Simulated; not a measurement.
# The stack of silicene under Ga2Se2, upper layer turned by 180° between two gates, part 3 of 3

Aim: screening and gap of the neutral stack of silicene under Ga2Se2, upper layer turned by 180° between oppositely charged gates.

Plane-wave DFT, PBEsol-D3(BJ), built-in PAW (the session's first sound run).

So far, gap along the path (eV): step 3 (gated layer, displacement field 0, start network) 0.0337; step 5 (displacement field -1.81 V/nm) 0.0462.

**7. Gated layer, displacement field -3.62 V/nm**

Input file input.yaml:

```yaml
crystal:
  lattice:
    - [3.7588662878, 0.0, 0.0]
    - [-1.8794331439, 3.2552736947, 0.0]
    - [0.0, 0.0, 46.3072934462]
  atoms:
    - { symbol: Si, position: [0.6666666667, 0.3333333333, 0.4113822809] }
    - { symbol: Si, position: [0.3333333333, 0.6666666667, 0.4239619515] }
    - { symbol: Se, position: [0.0, 0.0, 0.4861762892] }
    - { symbol: Ga, position: [0.3333333333, 0.6666666667, 0.5113843351] }
    - { symbol: Ga, position: [0.3333333333, 0.6666666667, 0.5636232166] }
    - { symbol: Se, position: [0.0, 0.0, 0.5886177191] }
  periodic: [true, true, false]
  symmetry: { detect: true }
kpoints:
  mp_grid: { grid: [42, 42, 1] }
  band_path:
    path: [[0, 0, 0], [0.5, 0, 0], [0.33333333, 0.33333333, 0], [0, 0, 0]]
    npoints: 16
hamiltonian:
  xc: pbesol
  dispersion: d3bj
scf:
  occupations: { method: fermi_dirac, width: 0.02585 }
  convergence: { dr2_threshold: 1.0e-10 }
output:
  forces: true
  eigenvalues: true
  dos: { projected: true, e_range: [-3, 3], de: 0.01 }
  write_potential: true
  write_density: true
  volumetric_format: npy
  elf: true
external_charges:
  - { charge: 0, barrier: 10, axis: 3, height: 30.757, sigma: 0.25 }
  - { charge: 0.024472, axis: 3, height: 32.257, sigma: 0.5 }
  - { charge: 0, barrier: 10, axis: 3, height: 15.55, sigma: 0.25 }
  - { charge: -0.024472, axis: 3, height: 14.05, sigma: 0.5 }
```

Launch:

```bash
$ dft run input.yaml --threads 4 --pin off --max-ram 12288MiB --backend cpu --events-out ev --progress --plain --runs-dir out
```

Numbers of over 12 decimals in the logs are rounded to 6 here.

Output:

```text
[...]
Crystal: 6 atoms, lattice volume = 566.622 Å³
Basis set: ecut = 420 eV, 11099 PW (Γ), exchange–correlation on 54×54×640 points (8 copies of the dense FFT grid, shifted against one another)
Bands: 40, of which v1, the nominal top of the filled ones, is band 33 counted from 1 (32 counted from 0)
Symmetry: 6 space group operations
[...]
k-points: 169 of 1764 (time reversal used)
[...]
--- Band table (eV; the first three rows and the last of 169) ---
  k-point 0: bands = [... 29 lower, -6.3574, -5.6820, -5.2536, -5.2536, -3.8405, -3.0182, -1.6502, -1.2166, ... 3 higher]
  k-point 1: bands = [... 29 lower, -6.3669, -5.6734, -5.3123, -5.2677, -3.7920, -2.9720, -1.6011, -1.2537, ... 3 higher]
  k-point 2: bands = [... 29 lower, -6.3948, -5.6634, -5.4706, -5.3089, -3.6603, -2.8442, -1.5033, -1.3348, ... 3 higher]
  k-point 168: bands = [... 29 lower, -7.9933, -7.5332, -7.2854, -4.6567, -4.5988, -3.2673, -2.2007, -1.4601, ... 3 higher]
[key lines of the parts left out:]
SCF converged after 16 iterations
Free energy (F): -19579.960986 eV
Fermi energy:    -4.627534 eV
```

Run time: 3.3 min. Hardware: 4 threads of Intel Xeon Platinum 8259CL at 2.50GHz (Skylake/Cascade Lake), shared host; peak memory 2.8 GiB.

The density of states has structure finer than the step of the table below, so its rows give means over 0.25 eV, whole bins alone (the curve runs from -3 to 2.02 eV). Peaks (eV: height): -2.970: 9.82, -2.820: 8.02, -2.770: 7.83, -2.670: 8.09, -2.190: 6.93, -0.980: 7.29, 1.570: 6.81.

Table of density of states by energy, zero at the Fermi level of the run, which the smearing sets inside the gap; means over each step:

```csv
energy (eV),density of states (states/eV a cell)
-2.75,5.11
-2.50,3.76
-2.25,4.57
-2.00,4.44
-1.75,1.69
-1.50,0.963
-1.25,3.33
-1.00,3.63
-0.75,1.30
-0.50,0.486
-0.25,0.211
0.00,0.0350
0.25,0.181
0.50,0.826
0.75,1.46
1.00,1.26
1.25,1.86
1.50,4.61
1.75,4.39
```

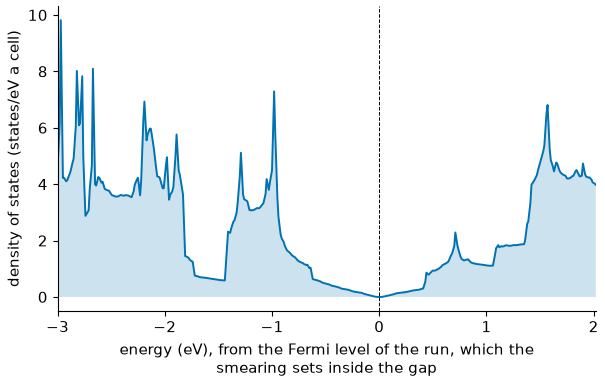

Density of states, plotted against energy.

The gap, the smaller of path and mesh, is 0.058 eV.

**8. Gated layer, displacement field 5.43 V/nm**

Edit input.yaml of step 7 so:

```diff
@@ -35,4 +35,4 @@
   - { charge: 0, barrier: 10, axis: 3, height: 30.757, sigma: 0.25 }
-  - { charge: 0.024472, axis: 3, height: 32.257, sigma: 0.5 }
+  - { charge: -0.036708, axis: 3, height: 32.257, sigma: 0.5 }
   - { charge: 0, barrier: 10, axis: 3, height: 15.55, sigma: 0.25 }
-  - { charge: -0.024472, axis: 3, height: 14.05, sigma: 0.5 }
+  - { charge: 0.036708, axis: 3, height: 14.05, sigma: 0.5 }
```

Output:

```text
[...]
Crystal: 6 atoms, lattice volume = 566.622 Å³
Basis set: ecut = 420 eV, 11099 PW (Γ), exchange–correlation on 54×54×640 points (8 copies of the dense FFT grid, shifted against one another)
Bands: 40, of which v1, the nominal top of the filled ones, is band 33 counted from 1 (32 counted from 0)
Symmetry: 6 space group operations
[...]
k-points: 169 of 1764 (time reversal used)
[...]
--- Band table (eV; the first three rows and the last of 169) ---
  k-point 0: bands = [... 29 lower, -6.2335, -5.6879, -5.6879, -5.6618, -3.8462, -2.9501, -2.0884, -1.5916, ... 3 higher]
  k-point 1: bands = [... 29 lower, -6.2432, -5.7527, -5.7018, -5.6491, -3.7973, -2.9037, -2.0393, -1.6423, ... 3 higher]
  k-point 2: bands = [... 29 lower, -6.2717, -5.9232, -5.7423, -5.6312, -3.6652, -2.7764, -1.9383, -1.6823, ... 3 higher]
  k-point 168: bands = [... 29 lower, -7.9641, -7.4966, -7.2132, -5.0529, -5.0459, -3.2400, -2.1591, -1.5541, ... 3 higher]
[key lines of the parts left out:]
SCF converged after 17 iterations
Free energy (F): -19579.920796 eV
Fermi energy:    -5.049241 eV
```

Run time: 3.7 min. Hardware: 4 threads; peak memory 2.8 GiB.

There is no gap.

**9. The series together**

This step: plane-wave DFT, PBEsol-D3(BJ), built-in PAW; response to a displacement field between two gates.

The potential behind each gate is read from every run and counted from the uncharged case.

Numbers from this step:

* electrostatic distance between the gates: 8.182 Å
* geometric distance between the gates: 18.21 Å

Electron's potential behind the upper gate less behind the lower, less the value without field. Table of step of the electron's potential energy between the gates by displacement field D/eps0:

```csv
displacement field D/eps0 (V/nm),step of the electron's potential energy between the gates (eV)
-3.62,-2.96
-1.81,-1.48
0.00,0
1.81,1.48
3.62,2.96
5.43,4.44
```

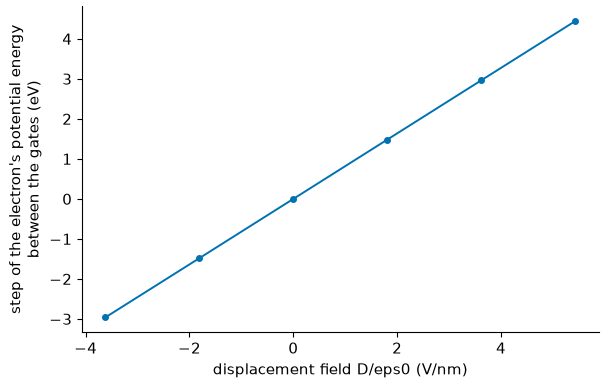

Step of the electron's potential energy between the gates against displacement field D/eps0.

The smaller of the gaps on the path and on the k-mesh, counted as 0 under 0.03 eV. The gap by displacement field D/eps0:

```csv
displacement field D/eps0 (V/nm),gap (eV)
-3.62,0.058
-1.81,0.0462
0.00,0.0337
1.81,0
3.62,0
5.43,0
```

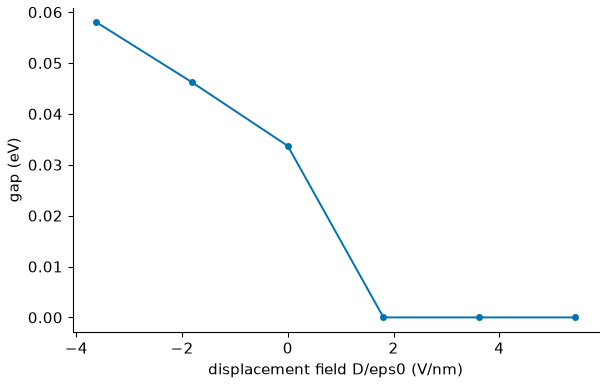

Gap, plotted against displacement field D/eps0.

By hand: 5.43 V/nm over the 18.21 Å between the sheets would give 9.88 V in vacuum; the run has 4.44 V, as over 8.18 Å.

**10. A changed input**

This step: plane-wave DFT, PBEsol-D3(BJ), built-in PAW, but for the change named below.

A run with a changed input: it repeats the earlier run at 1.81 V/nm with scf.mixing.algorithm to anderson, scf.mixing.beta to 0.9, scf.mixing.ndim to 4 and magnetization to spin_polarized: true.

Input file input.yaml:

```yaml
crystal:
  lattice:
    - [3.7588662878, 0.0, 0.0]
    - [-1.8794331439, 3.2552736947, 0.0]
    - [0.0, 0.0, 46.3072934462]
  atoms:
    - { symbol: Si, position: [0.6666666667, 0.3333333333, 0.4113822809], spin: 4.0 }
    - { symbol: Si, position: [0.3333333333, 0.6666666667, 0.4239619515], spin: 0.5 }
    - { symbol: Se, position: [0.0, 0.0, 0.4861762892], spin: -4.0 }
    - { symbol: Ga, position: [0.3333333333, 0.6666666667, 0.5113843351], spin: -2.0 }
    - { symbol: Ga, position: [0.3333333333, 0.6666666667, 0.5636232166], spin: 0.5 }
    - { symbol: Se, position: [0.0, 0.0, 0.5886177191], spin: 2.0 }
  periodic: [true, true, false]
  symmetry: { detect: true }
kpoints:
  mp_grid: { grid: [42, 42, 1] }
  band_path:
    path: [[0, 0, 0], [0.5, 0, 0], [0.33333333, 0.33333333, 0], [0, 0, 0]]
    npoints: 16
hamiltonian:
  xc: pbesol
  dispersion: d3bj
scf:
  occupations: { method: fermi_dirac, width: 0.02585 }
  convergence: { dr2_threshold: 1.0e-10 }
  mixing: { algorithm: anderson, beta: 0.9, ndim: 4 }
output:
  forces: true
  eigenvalues: true
  write_potential: true
  write_density: true
  volumetric_format: npy
external_charges:
  - { charge: 0, barrier: 10, axis: 3, height: 30.757, sigma: 0.25 }
  - { charge: -0.012236, axis: 3, height: 32.257, sigma: 0.5 }
  - { charge: 0, barrier: 10, axis: 3, height: 15.55, sigma: 0.25 }
  - { charge: 0.012236, axis: 3, height: 14.05, sigma: 0.5 }
magnetization:
  spin_polarized: true
```

Output:

```text
[...]
Crystal: 6 atoms, lattice volume = 566.622 Å³
Basis set: ecut = 420 eV, 11099 PW (Γ), exchange–correlation on 54×54×640 points (8 copies of the dense FFT grid, shifted against one another)
Bands: 48, of which v1, the nominal top of the filled ones, is band 33 counted from 1 (32 counted from 0)
Symmetry: 6 space group operations
[...]
k-points: 169 of 1764 (time reversal used)
[...]
Starting moments: Σ|m| = 13 μB on 6 of 6 sites
[...]
SCF iter   1: F=—  HF=-19573.557143 eV  |F-HF|=—  |Δ(HF+E_count)|=         —  Δρ=8.70e-2 (↑8.62e-2 ↓8.70e-2)  dr2=2.15e0  dr2_m=3.85e1  M=0.406 μB ∫|m|=1.240 μB  β_m=0.90  ethr=3.10e-3  ⟨swp⟩=15.3  Hψ=130632  notcnv=0  defer=573
[...]
spin=Collinear: LDOS preconditioning applied to the charge; magnetization (m = ρ↑ − ρ↓) channel mixes plain (no charge-response kernel on spin).
SCF iter   2: F=—  HF=-19579.924901 eV  |F-HF|=—  |Δ(HF+E_count)|=    6.37e0  Δρ=1.09e-2 (↑1.09e-2 ↓1.05e-2)  dr2=5.81e-1  dr2_m=5.09e-1  M=0.009 μB ∫|m|=0.524 μB  β_m=0.90  ethr=3.10e-3  ⟨swp⟩=4.2  Hψ=35847  notcnv=0  defer=2843  κ⁻¹=1.0e0(r=1)
[...]
SCF iter   8: F=—  HF=-19579.987363 eV  |F-HF|=—  |Δ(HF+E_count)|=   2.32e-4  Δρ=1.17e-4 (↑9.29e-5 ↓1.17e-4)  dr2=6.23e-4  dr2_m=2.80e-5  M=0.000 μB ∫|m|=0.024 μB  β_m=0.90  ethr=6.04e-7  ⟨swp⟩=3.1  Hψ=31289  notcnv=0  defer=2947
[...]
spin-set hold released at iteration 8 (site moments contracting): the magnetisation degrees of freedom join the quasi-Newton model from the next iteration; the mixer history was flushed
SCF iter   9: F=—  HF=-19579.988714 eV  |F-HF|=—  |Δ(HF+E_count)|=   1.35e-3  Δρ=2.28e-4 (↑2.28e-4 ↓1.82e-4)  dr2=9.52e-3  dr2_m=1.19e-5  M=0.000 μB ∫|m|=0.016 μB  β_m=0.90  ethr=6.04e-7  ⟨swp⟩=3.8  Hψ=34199  notcnv=0  defer=2944  κ⁻¹=1.0e0(r=1)
[...]
SCF iter  38: F=-19579.987484 eV  HF=-19579.987484 eV  |F-HF|=2.91e-11  |Δ(HF+E_count)|=  2.91e-11  Δρ=7.73e-8 (↑7.33e-8 ↓7.73e-8)  dr2=9.25e-11  dr2_m=2.84e-11  M=0.000 μB ∫|m|=0.000 μB  ethr=1.00e-12  ⟨swp⟩=8.1  Hψ=82034  notcnv=0
SCF 1 converged in 38 iterations: F = -19579.987484 eV  dr2 = 9.25e-11
[...]
WARN: the starting moments were not kept: the SCF closed with an absolute magnetisation of 2.4e-5 μB, where they sum to 13 μB in size (6 sites). That is at most 0.1 of that sum. Measured as dr2_m measures the in/out step, that magnetisation stands 7.0e-11 eV from none, at or under the dr2_threshold of 1.0e-10 eV: it is no larger than a step whose dr2_m would equal this threshold. The system may hold no moment; this S [...]
this state was not tested for a lower state beside it, because the mixer in use, unlike msr1, does not test its closes by its own steps (another_mixer; see scf.mixing.algorithm and scf.lower_state_search)
[...]
SCF converged after 38 iterations
Magnetization: 0.0000 μB (33.0000 up, 33.0000 down)
Absolute magnetization: 0.0000 μB (∫|ρ↑−ρ↓|, with the PAW one-centre terms)
[...]
Per-site moments (μB) at R_I (Å): [(4.240289590308954e-6, 0.926890), (-4.183082451220584e-6, 0.926890), (-3.1812542238839476e-8, 1.016486), (-1.1358587337742958e-7, 0.997855), (-9.000226191437287e-8, 0.997855), (-1.2070384274100354e-7, 1.014560)]
Free energy (F): -19579.987484 eV
[...]
Internal energy: -19579.987390 eV  (E = F + TS)
E sigma→0 (E₀):  -19579.987437 eV
Entropy (-TS):   -0.000094 eV (-0.016 meV/atom)
Fermi energy:    -4.866020 eV
[...]
--- Forces (eV/Å), atoms and charges each counted from 1 ---
  atom   1  Si     0.00000000    -0.00000000     0.00742447
  atom   2  Si    -0.00000000     0.00000000     0.00729773
  atom   3  Se     0.00000000     0.00000000    -0.01959961
  atom   4  Ga    -0.00000000    -0.00000000     0.01899165
  atom   5  Ga     0.00000000    -0.00000000     0.02340315
  atom   6  Se     0.00000000     0.00000000    -0.02982897
  external charge   1     0.00000000     0.00000000     0.00659615
  external charge   2     0.00000000     0.00000000    -0.00110735
  external charge   3     0.00000000     0.00000000    -0.01428464
  external charge   4     0.00000000     0.00000000     0.00110632
  max |Σ_I F_I| component, the external charges' with the atoms': 1.08e-6 eV/Å
--- Band table (eV; the first three rows and the last of 338) ---
  k-point 0 ↑: bands = [... 29 lower, -6.2894, -5.6576, -5.5005, -5.5005, -3.8262, -2.9710, -1.8996, -1.4107, ... 11 higher]
  k-point 1 ↑: bands = [... 29 lower, -6.2989, -5.6544, -5.5554, -5.5145, -3.7772, -2.9247, -1.8505, -1.4417, ... 11 higher]
  k-point 2 ↑: bands = [... 29 lower, -6.3269, -5.7470, -5.6145, -5.5554, -3.6443, -2.7971, -1.7497, -1.4837, ... 11 higher]
  k-point 168 ↓: bands = [... 29 lower, -7.9545, -7.4991, -7.2420, -4.8765, -4.8559, -3.2400, -2.1638, -1.4908, ... 11 higher]
```

Elapsed: 13 min, on 4 threads; peak memory 5.7 GiB.

This step gave:

* potential beyond the upper barrier and gate, less the barrier, from the Fermi level: 5.591 eV

Deep bands are left out, so band numbers here count from the lowest band kept and differ from the log's. The electronic bands at the labelled points (eV, zero at the Fermi level; # counts the bands kept):

```csv
point,up #9,up #10,up #11,up #12,down #9,down #10,down #11,down #12
Γ,-0.79,-0.63,-0.63,1.04,-0.79,-0.63,-0.63,1.04
M,-2.42,-2.13,-0.97,0.49,-2.42,-2.13,-0.97,0.49
K,-2.63,-2.38,-0.01,0.01,-2.63,-2.38,-0.01,0.01
Γ,-0.79,-0.63,-0.63,1.04,-0.79,-0.63,-0.63,1.04
```

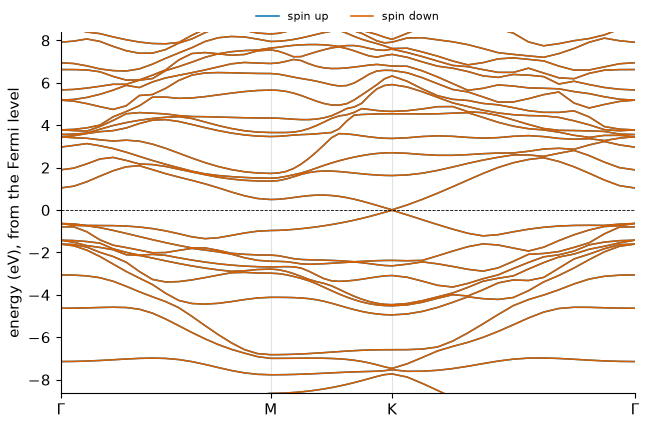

Electronic bands along the path; the two colours are the two spins.

```csv
quantity,this run,earlier run,difference
"potential beyond the upper barrier and gate, less the barrier, from the Fermi level (eV)",5.591,5.591,0
```

Nothing in the table moves by 0.01 in its unit. The run took 38 SCF cycles against 17.

No band crosses the Fermi level on this path.

**11. Varying the input**

This step: plane-wave DFT, PBEsol-D3(BJ), built-in PAW.

An input spoilt on purpose, to show how the run answers: it repeats the earlier run at 1.81 V/nm with basis.ecutwfc to 120 eV, and scf.max_iter set to 80.

input.yaml, the sections that differ from step 10:

```yaml
crystal:
  lattice:
    - [3.7588662878, 0.0, 0.0]
    - [-1.8794331439, 3.2552736947, 0.0]
    - [0.0, 0.0, 46.3072934462]
  atoms:
    - { symbol: Si, position: [0.6666666667, 0.3333333333, 0.4113822809] }
    - { symbol: Si, position: [0.3333333333, 0.6666666667, 0.4239619515] }
    - { symbol: Se, position: [0.0, 0.0, 0.4861762892] }
    - { symbol: Ga, position: [0.3333333333, 0.6666666667, 0.5113843351] }
    - { symbol: Ga, position: [0.3333333333, 0.6666666667, 0.5636232166] }
    - { symbol: Se, position: [0.0, 0.0, 0.5886177191] }
  periodic: [true, true, false]
  symmetry: { detect: true }
scf:
  occupations: { method: fermi_dirac, width: 0.02585 }
  convergence: { dr2_threshold: 1.0e-10 }
  max_iter: 80
basis:
  ecutwfc: "120 eV"
# kpoints, hamiltonian, output, external_charges: as in step 10
# magnetization: removed
```

Output:

```text
Warning: basis.ecutwfc = 120 eV is below the records' recommended 420 eV, and the density's cutoff is lower with it unless basis.ecutrho_ratio is high enough to keep the records' density cutoff: compare with a run at a higher cutoff
[...]
Crystal: 6 atoms, lattice volume = 566.622 Å³
Basis set: ecut = 120 eV, 1733 PW (Γ), exchange–correlation on 30×30×360 points (8 copies of the dense FFT grid, shifted against one another)
Bands: 40, of which v1, the nominal top of the filled ones, is band 33 counted from 1 (32 counted from 0)
Symmetry: 6 space group operations
[...]
k-points: 169 of 1764 (time reversal used)
[...]
SCF iter   1: F=—  HF=-19410.807871 eV  |F-HF|=—  |Δ(HF+E_count)|=         —  Δρ=1.55e-1  dr2=6.97e1  ethr=3.10e-3  ⟨swp⟩=11.9  Hψ=40767  notcnv=0
[...]
SCF iter  17: F=-19310.969859 eV  HF=-19310.969859 eV  |F-HF|=3.78e-10  |Δ(HF+E_count)|=  1.42e-10  Δρ=3.05e-8  dr2=4.57e-12  ethr=1.00e-12  ⟨swp⟩=25.4  Hψ=55750  notcnv=0
SCF 1 converged in 17 iterations: F = -19310.969859 eV  dr2 = 4.57e-12
[...]
SCF converged after 17 iterations
Free energy (F): -19310.969859 eV
[...]
Internal energy: -19310.969422 eV  (E = F + TS)
E sigma→0 (E₀):  -19310.969641 eV
Entropy (-TS):   -0.000437 eV (-0.073 meV/atom)
Fermi energy:    -8.107580 eV
[...]
--- Forces (eV/Å), atoms and charges each counted from 1 ---
  atom   1  Si     0.00000000    -0.00000000    -0.06558576
  atom   2  Si     0.00000000     0.00000000     0.34224001
  atom   3  Se     0.00000000     0.00000000     3.42207851
  atom   4  Ga    -0.00000000    -0.00000000    -2.15350749
  atom   5  Ga     0.00000000     0.00000000     1.84009028
  atom   6  Se    -0.00000000    -0.00000000    -3.42275251
  external charge   1     0.00000000     0.00000000     0.07500468
  external charge   2     0.00000000     0.00000000    -0.00631794
  external charge   3     0.00000000     0.00000000    -0.02877818
  external charge   4     0.00000000     0.00000000    -0.00290141
  max |Σ_I F_I| component, the external charges' with the atoms': 4.30e-4 eV/Å
--- Band table (eV; the first three rows and the last of 169) ---
  k-point 0: bands = [... 29 lower, -9.6261, -9.0071, -8.4554, -8.4554, -8.1561, -7.2069, -4.8968, -4.7839, ... 3 higher]
  k-point 1: bands = [... 29 lower, -9.6268, -9.0007, -8.5178, -8.4696, -8.1067, -7.1583, -4.8458, -4.8079, ... 3 higher]
  k-point 2: bands = [... 29 lower, -9.6440, -8.9915, -8.6902, -8.5128, -7.9904, -7.0293, -4.8931, -4.7376, ... 3 higher]
  k-point 168: bands = [... 29 lower, -11.0857, -11.0669, -10.4509, -8.0873, -7.8107, -6.8283, -5.6883, -4.4973, ... 3 higher]
```

Elapsed: 41 s, on 4 threads; peak memory 0.75 GiB; 2.6 min of CPU time.

```csv
quantity,this run,earlier run,difference
"potential beyond the upper barrier and gate, less the barrier, from the Fermi level (eV)",8.714,5.591,3.1
```

It moves by +3.12 eV.

The fault (a cutoff far too low) shows in the results, which are not taken further.

**12. Outcome**

```
gap with uncharged gates                 : 0.0337 eV
electrostatic distance between the gates : 8.18 Å
geometric distance between the gates     : 18.2 Å
gap at 5.43 V/nm                         : none
```

The gap of 0.03 eV is closed at 5.4 V/nm. The layers screen the field: the voltage is that of a vacuum gap 10.0 Å narrower than the real distance. The gates are charged sheets behind model barriers, not atoms. Gaps are the smaller of those on the path and on the mesh; band edges between these points would make them smaller still. Spin-orbit coupling is left out. With this functional, D3(BJ) tends to leave the relaxed cell short of measured lattice constants, by some per cent.

[Logs are printed without paths, hosts, clocks, repeated set-up lines and the standing remarks that a program may print on its own settings, such as how far it seeks lower states.]

[Hosts, paths, dates, database ids (printed as entryN), source tags and the programs' standing remarks are cut or masked in the printed files.]

[Maps of the electrostatic potential energy from the program leave out the sawtooth potential of an applied field or a dipole correction, so their vacuum need not be flat; planar profiles and work functions include it.]
